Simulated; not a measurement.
**WO: a scan of the volume**

This session on WO sets out to follow the energy without spin against volume.

Program: an electronic-structure code. Level of theory: DFT PBE+U, scalar-relativistic, plane waves, PAW. These are calculated values, not measurements.

8 further runs of the same task are left out: 8 that didn't finish. Runs told in other sessions of the task aren't counted.

## 1. The system as given

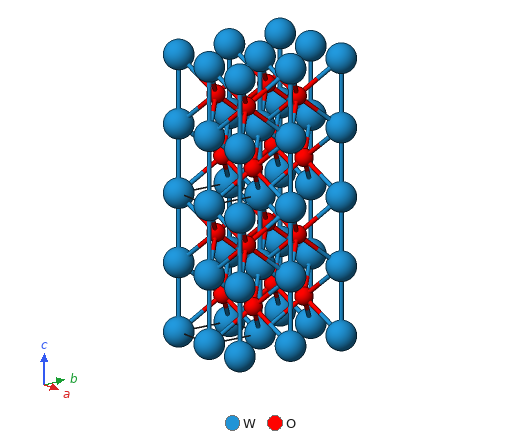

Start, viewed slightly off an axis; tungsten blue, oxygen red. 2×2×2 cells are drawn. Atoms on the faces are drawn again on the opposite ones.

Coordinates:

```xyz
4
Lattice="3.3228 0.0000 0.0000 -1.6614 2.8776 0.0000 0.0000 0.0000 5.6860" Properties=species:S:1:pos:R:3 pbc="T T T"
W     0.0000    0.0000    0.0000
W     0.0000    0.0000    2.8430
O     0.0000    1.9184    1.4215
O     1.6614    0.9592    4.2645
```

It is the result of an earlier relaxation at this level (volume 13.59 Å³/atom; gap on the mesh: none (metal), site moments up to 1.5 μB).

This is a hypothetical structure, made by putting the elements on a prototype's sites.

## 2. V/V0 = 0.8, start: no spin polarisation

Input file input.yaml:

```yaml
crystal:
  lattice:
    - [3.0846228291, 0.0, 0.0]
    - [-1.5423114146, 2.6713617311, 0.0]
    - [0.0, 0.0, 5.2783806077]
  atoms:
    - { symbol: W, position: [0.0, 0.0, 0.0] }
    - { symbol: W, position: [0.0, 0.0, 0.5] }
    - { symbol: O, position: [0.3333333333, 0.6666666667, 0.25] }
    - { symbol: O, position: [0.6666666667, 0.3333333333, 0.75] }
basis:
  ecutwfc: 420
kpoints:
  mp_grid: { grid: [12, 12, 8] }
hamiltonian:
  xc: pbe
  hubbard: { sites: [{ species: W, l: d, u_eff: 6.2 }] }
scf:
  occupations: { method: gaussian, width: 0.1 }
output:
  forces: true
  stress: true
  eigenvalues: true
```

On the command line:

```
$ dft run input.yaml --threads 1 --pin off --max-ram 2560MiB --backend cpu --events-out ev --progress --plain --runs-dir out
```

What it wrote (excerpt; [...] marks lines left out):

```text
Warning: RAYON_NUM_THREADS=1 ignored (pool sized by the plan → 1); use --threads N
W: projections on atomic orbitals take those of the free atom [Kr 4d10 4f14] 5s2 5p6 5d4 6s2, of charge +0.00 (hamiltonian.pseudopotentials.projection_atoms); the dataset's partial waves leave at most 6.5e-5 of an orbital's norm unspanned inside its sphere
O: projections on atomic orbitals take those of the free atom [He] 2s2 2p4, of charge +0.00 (hamiltonian.pseudopotentials.projection_atoms); the dataset's partial waves leave at most 1.9e-8 of an orbital's norm unspanned inside its sphere
[...]
Pseudopotentials: kind: paw
Pseudopotential: W, paw, valence charge 14, recommended cutoff 420 eV (normal), W.paw
Pseudopotential: O, paw, valence charge 6, recommended cutoff 420 eV (normal), O.paw
Functional definition: PBE
[...]
Crystal: 4 atoms, lattice volume = 43.495 Å³
Basis set: ecut = 420 eV, 845 PW (Γ), exchange–correlation on 48×48×72 points (8 copies of the dense FFT grid, shifted against one another)
Bands: 24, of which v1, the nominal top of the filled ones, is band 20 counted from 1 (19 counted from 0)
Symmetry: 24 space group operations
Space group: P63/mmc (ITA 194), of the structure as read, at distance tolerance 3.5e-5 Å
k-points: 95 of 1152
[...]
SCF iter   1: F=—  HF=-21883.244578 eV  |F-HF|=—  |Δ(HF+E_count)|=         —  Δρ=5.94e-2  dr2=4.75e-1  ethr=1.19e-3  ⟨swp⟩=1.0  Hψ=25062  notcnv=0
[...]
SCF iter  10: F=-21886.542945 eV  HF=-21886.542945 eV  |F-HF|=2.78e-9  |Δ(HF+E_count)|=   3.21e-7  Δρ=9.05e-6  dr2=2.49e-8  ethr=2.50e-10  ⟨swp⟩=9.2  Hψ=10388  notcnv=0
[...]
SCF converged after 10 iterations
Free energy (F): -21886.542945 eV
[...]
E sigma→0 (E₀):  -21886.535540 eV
Entropy (-TS):   -0.014810 eV (-3.702 meV/atom)
Fermi energy:    20.412553 eV
[...]
--- Forces (eV/Å), atoms counted from 1 ---
  atom   1  W     -0.00000000     0.00000000     0.00000000
  atom   2  W     -0.00000000     0.00000000    -0.00000000
  atom   3  O     -0.00000000     0.00000000     0.00000000
  atom   4  O      0.00000000    -0.00000000     0.00000000
[...]
--- Stress (GPa, compression-positive) ---
       -1.174632       0.000000       0.000000
        0.000000      -1.174632      -0.000000
        0.000000      -0.000000      43.156571
  P = ⅓ Tr σ = 13.6024 GPa (136.024 kbar)
--- Band table (eV; the first three rows and the last of 95) ---
[...]
Occupation matrices written to <dir>
```

It took 6.7 s on 1 thread of Intel Xeon 6975P-C (Granite Rapids), shared host; peak memory 0.48 GiB.

Result: -5471.6339 eV/atom at zero smearing, pressure 13.60 GPa and no gap on the mesh. The log warns that the count of filled bands differs between k-points.

## 3. V/V0 = 0.86, start: no spin polarisation

Edit input.yaml of step 2 so:

```diff
@@ -2,5 +2,5 @@
   lattice:
-    - [3.0846228291, 0.0, 0.0]
-    - [-1.5423114146, 2.6713617311, 0.0]
-    - [0.0, 0.0, 5.2783806077]
+    - [3.1598870316, 0.0, 0.0]
+    - [-1.5799435158, 2.7365424424, 0.0]
+    - [0.0, 0.0, 5.4071720772]
   atoms:
@@ -23 +23,5 @@
   eigenvalues: true
+  write_density: true
+  write_potential: true
+  elf: true
+  volumetric_format: npy
```

On the command line:

```
$ dft run input.yaml --threads 1 --pin off --max-ram 2560MiB --backend cpu --events-out ev --progress --plain --runs-dir out
```

What it wrote (excerpt; [...] marks lines left out):

```text
Warning: RAYON_NUM_THREADS=1 ignored (pool sized by the plan → 1); use --threads N
W: projections on atomic orbitals take those of the free atom [Kr 4d10 4f14] 5s2 5p6 5d4 6s2, of charge +0.00 (hamiltonian.pseudopotentials.projection_atoms); the dataset's partial waves leave at most 6.5e-5 of an orbital's norm unspanned inside its sphere
O: projections on atomic orbitals take those of the free atom [He] 2s2 2p4, of charge +0.00 (hamiltonian.pseudopotentials.projection_atoms); the dataset's partial waves leave at most 1.9e-8 of an orbital's norm unspanned inside its sphere
[...]
[... 4 set-up lines as earlier in the session ...]
[...]
Crystal: 4 atoms, lattice volume = 46.757 Å³
[...]
SCF iter   1: F=—  HF=-21883.308599 eV  |F-HF|=—  |Δ(HF+E_count)|=         —  Δρ=5.72e-2  dr2=4.68e-1  ethr=1.17e-3  ⟨swp⟩=1.0  Hψ=24600  notcnv=0
[...]
SCF iter  11: F=-21886.627551 eV  HF=-21886.627551 eV  |F-HF|=6.58e-9  |Δ(HF+E_count)|=   2.07e-7  Δρ=8.85e-6  dr2=3.11e-8  ethr=2.50e-10  ⟨swp⟩=13.0  Hψ=16925  notcnv=0
[...]
SCF converged after 11 iterations
Free energy (F): -21886.627551 eV
[...]
E sigma→0 (E₀):  -21886.620390 eV
Entropy (-TS):   -0.014321 eV (-3.580 meV/atom)
Fermi energy:    18.601642 eV
[...]
--- Forces (eV/Å), atoms counted from 1 ---
  atom   1  W     -0.00000000     0.00000000     0.00000000
  atom   2  W      0.00000000     0.00000000     0.00000000
  atom   3  O      0.00000000    -0.00000000     0.00000000
  atom   4  O     -0.00000000     0.00000000     0.00000000
[...]
--- Stress (GPa, compression-positive) ---
      -15.412316       0.000000       0.000000
       -0.000000     -15.412316       0.000000
        0.000000       0.000000      18.460383
  P = ⅓ Tr σ = -4.1214 GPa (-41.214 kbar)
--- Band table (eV; the first three rows and the last of 95) ---
[...]
Occupation matrices written to <dir>
```

It took 7.8 s on 1 thread of Intel Xeon 6975P-C (Granite Rapids), shared host; peak memory 0.48 GiB.

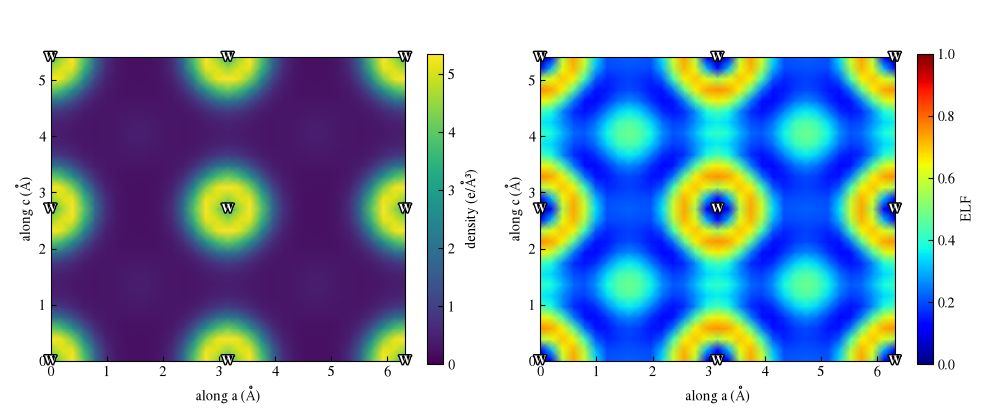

Density (left) and ELF (right) in a lattice plane of the grid's cell (edges 3.16 and 5.41 Å, at 0.000 of the third edge), which holds W. Only atoms in the plane are labelled. Both are smooth fields of the valence electrons: close to the nuclei they are not physical.

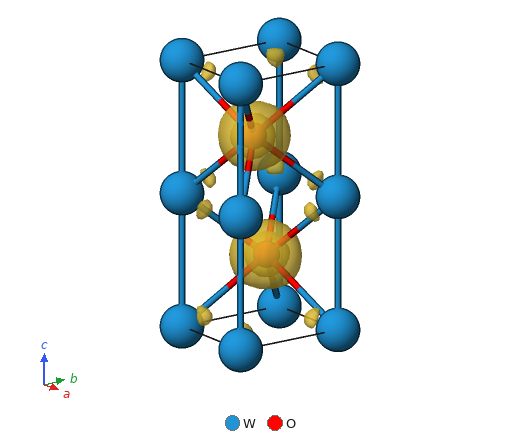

Surface of ELF = 0.77, drawn in one cell.

Outside the cores ELF peaks at 0.83 in the shell around O, 0.6 Å from O.

Read-out: -5471.6551 eV/atom at zero smearing, pressure -4.12 GPa and no gap on the mesh. The log warns that the count of filled bands differs between k-points.

## 4. V/V0 = 0.92, start: no spin polarisation

Edit input.yaml of step 3 so:

```diff
@@ -2,5 +2,5 @@
   lattice:
-    - [3.1598870316, 0.0, 0.0]
-    - [-1.5799435158, 2.7365424424, 0.0]
-    - [0.0, 0.0, 5.4071720772]
+    - [3.2317271135, 0.0, 0.0]
+    - [-1.6158635568, 2.7987577784, 0.0]
+    - [0.0, 0.0, 5.5301042204]
   atoms:
```

On the command line:

```
$ dft run input.yaml --threads 1 --pin off --max-ram 2560MiB --backend cpu --events-out ev --progress --plain --runs-dir out
```

What it wrote (excerpt; [...] marks lines left out):

```text
Warning: RAYON_NUM_THREADS=1 ignored (pool sized by the plan → 1); use --threads N
W: projections on atomic orbitals take those of the free atom [Kr 4d10 4f14] 5s2 5p6 5d4 6s2, of charge +0.00 (hamiltonian.pseudopotentials.projection_atoms); the dataset's partial waves leave at most 6.5e-5 of an orbital's norm unspanned inside its sphere
O: projections on atomic orbitals take those of the free atom [He] 2s2 2p4, of charge +0.00 (hamiltonian.pseudopotentials.projection_atoms); the dataset's partial waves leave at most 1.9e-8 of an orbital's norm unspanned inside its sphere
[...]
[... 4 set-up lines as earlier in the session ...]
[...]
Crystal: 4 atoms, lattice volume = 50.019 Å³
[...]
SCF iter  11: F=-21886.418005 eV  HF=-21886.418005 eV  |F-HF|=2.61e-8  |Δ(HF+E_count)|=   7.68e-7  Δρ=1.35e-5  dr2=8.14e-8  ethr=2.50e-10  ⟨swp⟩=13.1  Hψ=17354  notcnv=0
[...]
SCF converged after 11 iterations
Free energy (F): -21886.418005 eV
[...]
E sigma→0 (E₀):  -21886.409429 eV
Entropy (-TS):   -0.017153 eV (-4.288 meV/atom)
Fermi energy:    16.990673 eV
[...]
--- Forces (eV/Å), atoms counted from 1 ---
  atom   1  W      0.00000000    -0.00000000     0.00000000
  atom   2  W      0.00000000    -0.00000000     0.00000000
  atom   3  O     -0.00000000    -0.00000000     0.00000000
  atom   4  O      0.00000000     0.00000000     0.00000000
[...]
--- Stress (GPa, compression-positive) ---
      -24.595341       0.000000       0.000000
        0.000000     -24.595341       0.000000
        0.000000       0.000000       2.418629
  P = ⅓ Tr σ = -15.5907 GPa (-155.907 kbar)
--- Band table (eV; the first three rows and the last of 95) ---
[...]
Occupation matrices written to <dir>
```

Wall time 8 s (1 thread of Intel Xeon 6975P-C (Granite Rapids), shared host); peak memory 0.51 GiB.

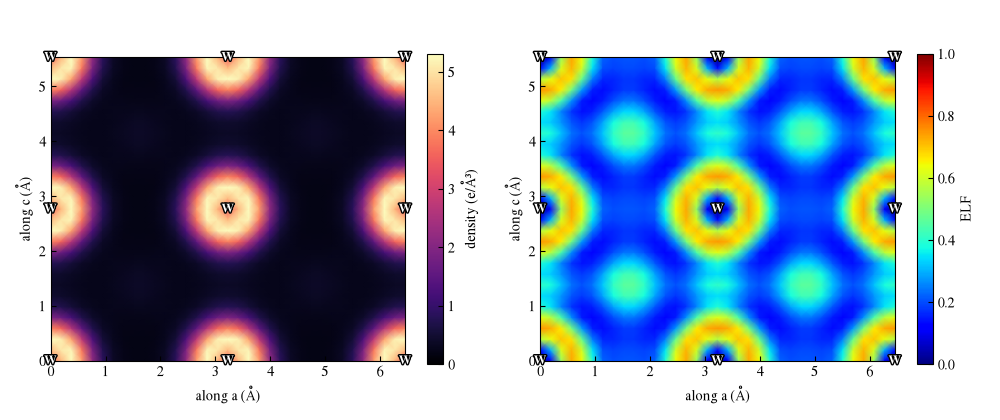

Density (left) and ELF (right) in a lattice plane of the grid's cell (edges 3.23 and 5.53 Å, at 0.000 of the third edge), which holds W. Only atoms in the plane are labelled. Both are smooth fields of the valence electrons: close to the nuclei they are not physical.

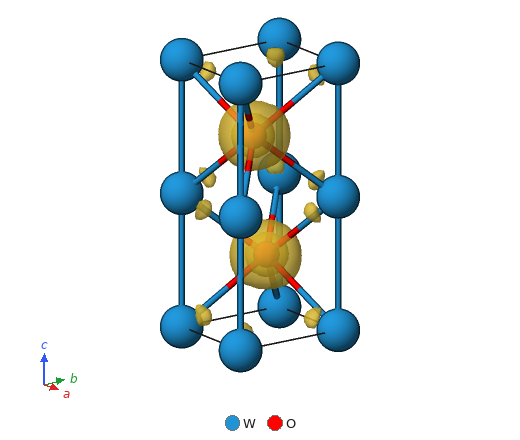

Surface of ELF = 0.77, drawn in one cell.

Maxima of ELF outside the ion cores: 0.83 in the shell around O, 0.6 Å from O.

This run gives -5471.6024 eV/atom at zero smearing, pressure -15.59 GPa and no gap on the mesh. The log warns that the count of filled bands differs between k-points.

## 5. V/V0 = 0.96, start: no spin polarisation

Edit input.yaml of step 4 so:

```diff
@@ -2,5 +2,5 @@
   lattice:
-    - [3.2317271135, 0.0, 0.0]
-    - [-1.6158635568, 2.7987577784, 0.0]
-    - [0.0, 0.0, 5.5301042204]
+    - [3.277900882, 0.0, 0.0]
+    - [-1.638950441, 2.8387454349, 0.0]
+    - [0.0, 0.0, 5.6091163842]
   atoms:
@@ -23,5 +23 @@
   eigenvalues: true
-  write_density: true
-  write_potential: true
-  elf: true
-  volumetric_format: npy
```

On the command line:

```
$ dft run input.yaml --threads 1 --pin off --max-ram 2560MiB --backend cpu --events-out ev --progress --plain --runs-dir out
```

What it wrote (excerpt; [...] marks lines left out):

```text
Warning: RAYON_NUM_THREADS=1 ignored (pool sized by the plan → 1); use --threads N
W: projections on atomic orbitals take those of the free atom [Kr 4d10 4f14] 5s2 5p6 5d4 6s2, of charge +0.00 (hamiltonian.pseudopotentials.projection_atoms); the dataset's partial waves leave at most 6.5e-5 of an orbital's norm unspanned inside its sphere
O: projections on atomic orbitals take those of the free atom [He] 2s2 2p4, of charge +0.00 (hamiltonian.pseudopotentials.projection_atoms); the dataset's partial waves leave at most 1.9e-8 of an orbital's norm unspanned inside its sphere
[...]
[... 4 set-up lines as earlier in the session ...]
[...]
Crystal: 4 atoms, lattice volume = 52.194 Å³
[...]
SCF iter  12: F=-21886.174298 eV  HF=-21886.174298 eV  |F-HF|=1.35e-8  |Δ(HF+E_count)|=   3.69e-8  Δρ=1.07e-5  dr2=4.90e-8  ethr=2.50e-10  ⟨swp⟩=7.9  Hψ=11988  notcnv=0
[...]
SCF converged after 12 iterations
Free energy (F): -21886.174298 eV
[...]
E sigma→0 (E₀):  -21886.164431 eV
Entropy (-TS):   -0.019735 eV (-4.934 meV/atom)
Fermi energy:    15.975175 eV
[...]
--- Forces (eV/Å), atoms counted from 1 ---
  atom   1  W      0.00000000    -0.00000000    -0.00000000
  atom   2  W      0.00000000     0.00000000     0.00000000
  atom   3  O      0.00000000     0.00000000     0.00000000
  atom   4  O     -0.00000000    -0.00000000     0.00000000
[...]
--- Stress (GPa, compression-positive) ---
      -28.080098      -0.000000       0.000000
        0.000000     -28.080098       0.000000
        0.000000       0.000000      -1.341569
  P = ⅓ Tr σ = -19.1673 GPa (-191.673 kbar)
--- Band table (eV; the first three rows and the last of 95) ---
[...]
Occupation matrices written to <dir>
```

Run time: 7.7 s. Hardware: 1 thread of Intel Xeon 6975P-C (Granite Rapids), shared host; peak memory 0.52 GiB.

This run gives -5471.5411 eV/atom at zero smearing, pressure -19.17 GPa and no gap on the mesh. The log warns that the count of filled bands differs between k-points.

## 6. V/V0 = 1, start: no spin polarisation

Edit input.yaml of step 5 so:

```diff
@@ -2,5 +2,5 @@
   lattice:
-    - [3.277900882, 0.0, 0.0]
-    - [-1.638950441, 2.8387454349, 0.0]
-    - [0.0, 0.0, 5.6091163842]
+    - [3.3228092143, 0.0, 0.0]
+    - [-1.6614046072, 2.8776371915, 0.0]
+    - [0.0, 0.0, 5.6859631443]
   atoms:
```

On the command line:

```
$ dft run input.yaml --threads 1 --pin off --max-ram 2560MiB --backend cpu --events-out ev --progress --plain --runs-dir out
```

What it wrote (excerpt; [...] marks lines left out):

```text
Warning: RAYON_NUM_THREADS=1 ignored (pool sized by the plan → 1); use --threads N
W: projections on atomic orbitals take those of the free atom [Kr 4d10 4f14] 5s2 5p6 5d4 6s2, of charge +0.00 (hamiltonian.pseudopotentials.projection_atoms); the dataset's partial waves leave at most 6.5e-5 of an orbital's norm unspanned inside its sphere
O: projections on atomic orbitals take those of the free atom [He] 2s2 2p4, of charge +0.00 (hamiltonian.pseudopotentials.projection_atoms); the dataset's partial waves leave at most 1.9e-8 of an orbital's norm unspanned inside its sphere
[...]
[... 4 set-up lines as earlier in the session ...]
[...]
Crystal: 4 atoms, lattice volume = 54.368 Å³
[...]
SCF iter  15: F=-21885.910351 eV  HF=-21885.910351 eV  |F-HF|=5.73e-8  |Δ(HF+E_count)|=   2.45e-6  Δρ=1.21e-5  dr2=5.98e-8  ethr=2.50e-10  ⟨swp⟩=8.2  Hψ=13334  notcnv=0
[...]
SCF converged after 15 iterations
Free energy (F): -21885.910351 eV
[...]
E sigma→0 (E₀):  -21885.901670 eV
Entropy (-TS):   -0.017362 eV (-4.340 meV/atom)
Fermi energy:    14.962927 eV
[...]
--- Forces (eV/Å), atoms counted from 1 ---
  atom   1  W      0.00000000     0.00000000     0.00000000
  atom   2  W      0.00000000    -0.00000000     0.00000000
  atom   3  O      0.00000000     0.00000000     0.00000000
  atom   4  O     -0.00000000    -0.00000000     0.00000000
[...]
--- Stress (GPa, compression-positive) ---
      -27.264813      -0.000000       0.000000
       -0.000000     -27.264813      -0.000000
        0.000000      -0.000000       1.869333
  P = ⅓ Tr σ = -17.5534 GPa (-175.534 kbar)
--- Band table (eV; the first three rows and the last of 95) ---
[...]
Occupation matrices written to <dir>
```

Wall time 8.9 s (1 thread of Intel Xeon 6975P-C (Granite Rapids), shared host); peak memory 0.53 GiB.

Read-out: -5471.4754 eV/atom at zero smearing, pressure -17.55 GPa and no gap on the mesh. The log warns that the count of filled bands differs between k-points.

## 7. V/V0 = 1.04, start: no spin polarisation

Edit input.yaml of step 6 so:

```diff
@@ -2,5 +2,5 @@
   lattice:
-    - [3.3228092143, 0.0, 0.0]
-    - [-1.6614046072, 2.8776371915, 0.0]
-    - [0.0, 0.0, 5.6859631443]
+    - [3.3665354026, 0.0, 0.0]
+    - [-1.6832677013, 2.9155051814, 0.0]
+    - [0.0, 0.0, 5.7607870294]
   atoms:
```

On the command line:

```
$ dft run input.yaml --threads 1 --pin off --max-ram 2560MiB --backend cpu --events-out ev --progress --plain --runs-dir out
```

What it wrote (excerpt; [...] marks lines left out):

```text
Warning: RAYON_NUM_THREADS=1 ignored (pool sized by the plan → 1); use --threads N
W: projections on atomic orbitals take those of the free atom [Kr 4d10 4f14] 5s2 5p6 5d4 6s2, of charge +0.00 (hamiltonian.pseudopotentials.projection_atoms); the dataset's partial waves leave at most 6.5e-5 of an orbital's norm unspanned inside its sphere
O: projections on atomic orbitals take those of the free atom [He] 2s2 2p4, of charge +0.00 (hamiltonian.pseudopotentials.projection_atoms); the dataset's partial waves leave at most 1.9e-8 of an orbital's norm unspanned inside its sphere
[...]
[... 4 set-up lines as earlier in the session ...]
[...]
Crystal: 4 atoms, lattice volume = 56.543 Å³
[...]
SCF iter  17: F=-21885.682625 eV  HF=-21885.682625 eV  |F-HF|=1.37e-8  |Δ(HF+E_count)|=   5.62e-7  Δρ=7.95e-6  dr2=2.90e-8  ethr=2.50e-10  ⟨swp⟩=8.0  Hψ=12114  notcnv=0
[...]
SCF converged after 17 iterations
Free energy (F): -21885.682625 eV
[...]
E sigma→0 (E₀):  -21885.676342 eV
Entropy (-TS):   -0.012566 eV (-3.141 meV/atom)
Fermi energy:    14.057456 eV
[...]
--- Forces (eV/Å), atoms counted from 1 ---
  atom   1  W     -0.00000000     0.00000000     0.00000000
  atom   2  W      0.00000000    -0.00000000     0.00000000
  atom   3  O     -0.00000000     0.00000000     0.00000000
  atom   4  O     -0.00000000    -0.00000000     0.00000000
[...]
--- Stress (GPa, compression-positive) ---
      -25.426972       0.000000       0.000000
       -0.000000     -25.426972       0.000000
        0.000000       0.000000       3.362278
  P = ⅓ Tr σ = -15.8306 GPa (-158.306 kbar)
--- Band table (eV; the first three rows and the last of 95) ---
[...]
Occupation matrices written to <dir>
```

It took 9.7 s on 1 thread of Intel Xeon 6975P-C (Granite Rapids), shared host; peak memory 0.53 GiB.

This run gives -5471.4191 eV/atom at zero smearing, pressure -15.83 GPa and no gap on the mesh. The log warns that the count of filled bands differs between k-points.

(Part 1 of 2 ends here.)
